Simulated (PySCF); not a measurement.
**CH₂BrCl₃Si: density, localisation and related maps**

Input

```
{"job": {"kind": "uv", "xc": "CAM-B3LYP", "basis": "def2-SVPD", "nstates": 8, "ntriplets": 3}, "charge": 0, "multiplicity": 1}
Cl    -1.952449     0.518792    -1.142446
C     -0.914548    -0.331689     0.031761
Cl    -1.468828     0.015060     1.692451
Si     0.903665     0.247722    -0.217737
Cl     1.135557     2.076175     0.522566
Br     2.137213    -1.233395     0.843268
H     -1.068841    -1.397699    -0.132137
H      1.237289     0.114447    -1.622291
```

Command:

```sh
OMP_NUM_THREADS=1 python probes_run.py task.json out
```

Geometry: GFN2-xTB.

These are results of PySCF, CAM-B3LYP/def2-SVPD, SCF density, gas phase, not measurements.

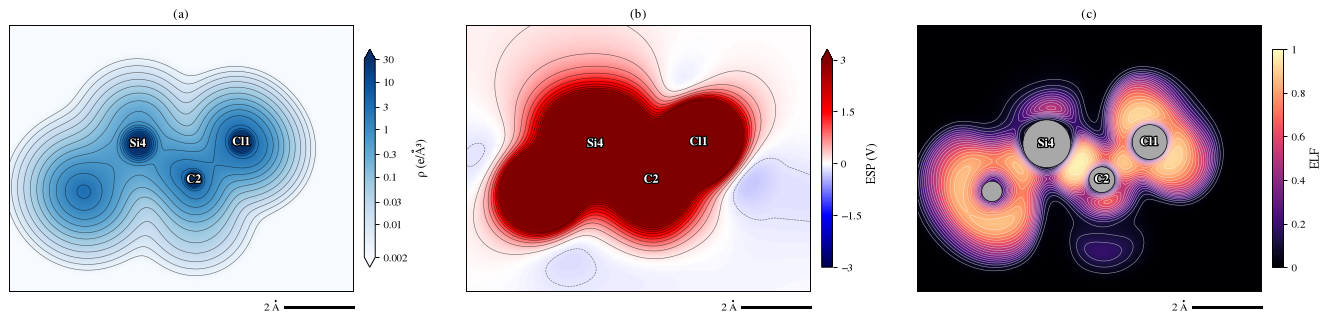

Figure 1. (a) total electron density; (b) molecular electrostatic potential; (c) electron localisation function on the plane of atoms Cl1, C2 and Si4. Grey discs cover the atomic cores in the ELF map.

**What do the fields say about this system?**

- Atoms in the plane: Cl, C and Si.
- C–Cl (1.78 Å): the density is about 1.3 e/Å³ at the midpoint; the ELF peaks at about 0.90 between the atoms, as expected for localised, covalent bonding.
- C–Si (1.92 Å): the density is about 0.94 e/Å³ at the midpoint; the ELF peaks at about 1 between the atoms (a shared electron pair).
- The ELF also peaks beside Br6 and Cl1, away from the bonds: lone-pair regions.
- In this plane, outside the dense part of the molecule, the potential is most negative (−0.3 V) near Cl1.

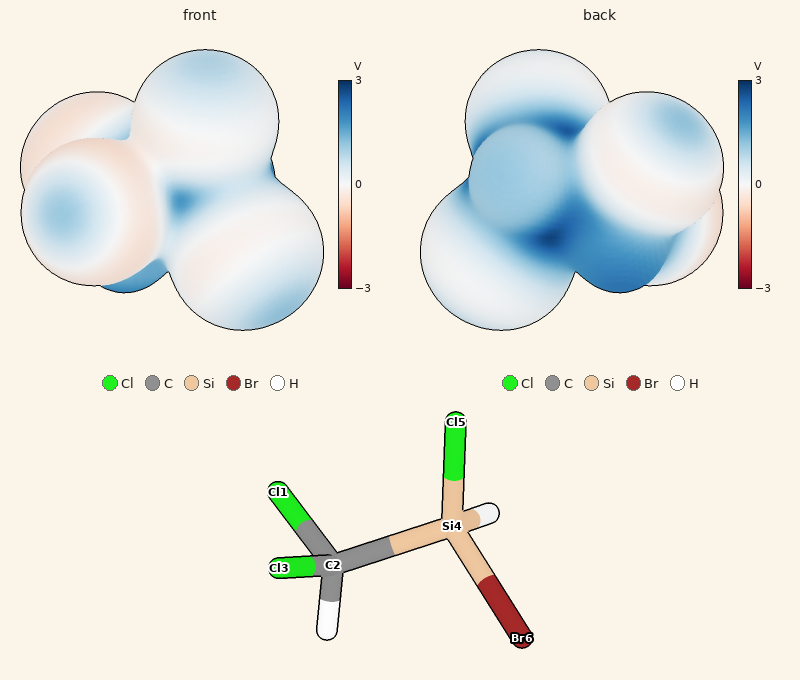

Figure 2. The molecular electrostatic potential painted on the density surface at 0.004 e/bohr³, seen from the front and from behind; red is negative and blue positive. The bare structure is drawn below in the same view.

**Describe the electrostatic potential map.**

The most negative region (about −0.4 V) lies over Cl3, the most positive (about +2.6 V) over Si4. Cl1 shows a σ-hole: about +1.1 V at the tip opposite its bond, against about −0.1 V on its flanks. Cl3 shows a σ-hole: about +1.1 V at the tip opposite its bond, against about −0.3 V on its flanks. Cl5 shows a σ-hole: about +0.9 V at the tip opposite its bond, against about 0.0 V on its flanks. Br6 shows a σ-hole: about +1.1 V at the tip opposite its bond, against about 0.0 V on its flanks.

**What dipole moment does the calculation give?**

Its dipole moment is 1.36 D.

The TDDFT CAM-B3LYP/def2-SVPD run behind this (8 atoms in its input) took 72 s of wall time on one thread of Arm Neoverse N1, with a peak memory of 0.84 GiB. The host was shared with other jobs, which can slow a run.
